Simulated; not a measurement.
## Electronic structure of LiMoF₂ in real space

Input

```
crystal:
  lattice:
    - [-3.875069, 4.51879, 0.425744]
    - [-4.037528, 0.263285, 3.932855]
    - [0.753226, 5.697761, 4.949367]
  atoms:
    - { symbol: Li, position: [0.0062907912, 0.9310155991, 0.9924101511] }
    - { symbol: Li, position: [0.4994472181, 0.9502816286, 0.9942013646] }
    - { symbol: Li, position: [0.9996201262, 0.4309225652, 0.0042823849] }
    - { symbol: Li, position: [0.4922698091, 0.4435834242, 0.0071398653] }
    - { symbol: F, position: [0.799243862, 0.6263580653, 0.8340213675] }
    - { symbol: F, position: [0.2636712931, 0.6332496306, 0.8224943279] }
    - { symbol: F, position: [0.7678806293, 0.1535467498, 0.8293179734] }
    - { symbol: F, position: [0.7004603197, 0.7504804589, 0.1659713645] }
    - { symbol: F, position: [0.2984025822, 0.1153053099, 0.8175980781] }
    - { symbol: F, position: [0.2386649288, 0.7415040332, 0.175988643] }
    - { symbol: F, position: [0.7318302798, 0.2252508375, 0.17087387] }
    - { symbol: F, position: [0.1990519421, 0.263814941, 0.1818929876] }
    - { symbol: Mo, position: [0.9376566992, 0.2897676929, 0.5047850221] }
    - { symbol: Mo, position: [0.5603837118, 0.0841972238, 0.4946477525] }
    - { symbol: Mo, position: [0.9888653277, 0.6797533563, 0.5055291614] }
    - { symbol: Mo, position: [0.5106933824, 0.6975131921, 0.4934070231] }
basis:
  ecutwfc: 420
kpoints:
  mp_grid: { grid: [7, 7, 6] }
hamiltonian:
  xc: pbe
scf:
  occupations: { method: gaussian, width: 0.1 }
  n_extra_bands: 8
output:
  forces: true
  stress: true
  eigenvalues: true
  populations: true
  dos:
    method: { smearing: { sigma: 0.1, scheme: gaussian } }
    projected: true
    de: 0.02
  write_density: true
  write_potential: true
  elf: true
  volumetric_format: npy
```

Command:

```sh
dft run input.yaml --threads 4 --pin off --max-ram 9216MiB --backend cpu --events-out ev --progress --plain --runs-dir out
```

Below, planes, directions and counts refer to the conventional cell (a = 5.52 Å, b = 5.64 Å, c = 6.58 Å, α = 90.90°, β = 106.15°, γ = 115.35°).

Space group P1; a generated structure, not necessarily the stable one; not relaxed (largest force 0.9 eV/Å); computed pressure about 4 GPa in this cell; computed without spin polarisation.

Theory: DFT PBE, scalar-relativistic, plane waves, PAW.

In a PAW calculation such maps are meaningful between the atoms, not at the nuclei.

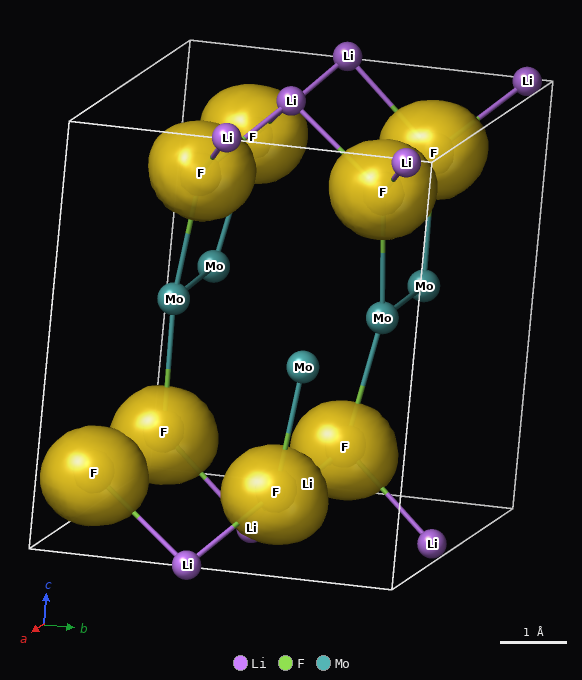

Figure 1. Isosurface of the ELF at 0.7 (yellow), seen slightly off an axis. Only the valence region is drawn (cores and ρ < 0.01 e/Å³ removed). Sticks mark near contacts.

Identify the bonds, lone pairs and shells in this picture.

The surface consists of eight regions wrapped around F (the valence shell of each), counted in one cell of 16 atoms. Regions shared between cells count once. Profiles from the grid: Li–F (1.84 Å): the ELF peaks at about 0.80 in the valence shell of F, 0.6 Å from its nucleus, and is about 0.45 at the midpoint. Mo–F (2.05 Å): the ELF peaks at about 0.80 in the valence shell of F, 0.6 Å from its nucleus, and drops to about 0.10 between the two atoms (no shared electron pair shows on this line).

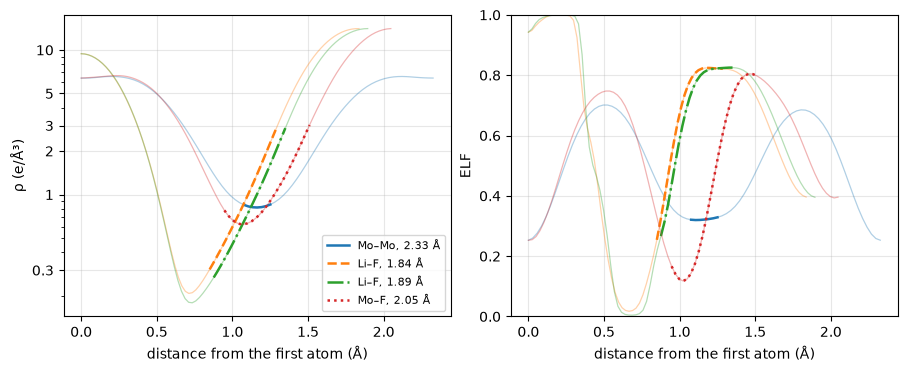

Figure 2. Valence electron density and electron localisation function along straight lines between neighbouring atoms. Thin, pale parts lie inside the atomic spheres.

Compare the contacts.

Mo–Mo (2.33 Å): the density is about 0.81 e/Å³ at the midpoint; the ELF is about 0.30 at the midpoint.
Li–F (1.84 Å): the density is about 0.41 e/Å³ at the midpoint; the ELF peaks at about 0.80 in the valence shell of F, 0.6 Å from its nucleus, and is about 0.45 at the midpoint.
Li–F (1.89 Å): ρ at the midpoint is about 0.36 e/Å³; the ELF peaks at about 0.85 in the valence shell of F, 0.5 Å from its nucleus, and is about 0.45 at the midpoint.
Mo–F (2.05 Å): ρ is about 0.64 e/Å³ halfway; the ELF peaks at about 0.80 in the valence shell of F, 0.6 Å from its nucleus, and drops to about 0.10 between the two atoms; no shared electron pair shows on this line.

Does the calculation give a band gap?

It is gapless in this calculation (a metal or semimetal); semilocal functionals without U, or without the true magnetic order, often close the gap of such compounds.

Time and hardware: the PBE single point behind this (16 atoms in its input) took 71 s on 4 threads of Arm Neoverse V2, with a peak memory of 1.4 GiB. The host was shared, and the program was a development build.
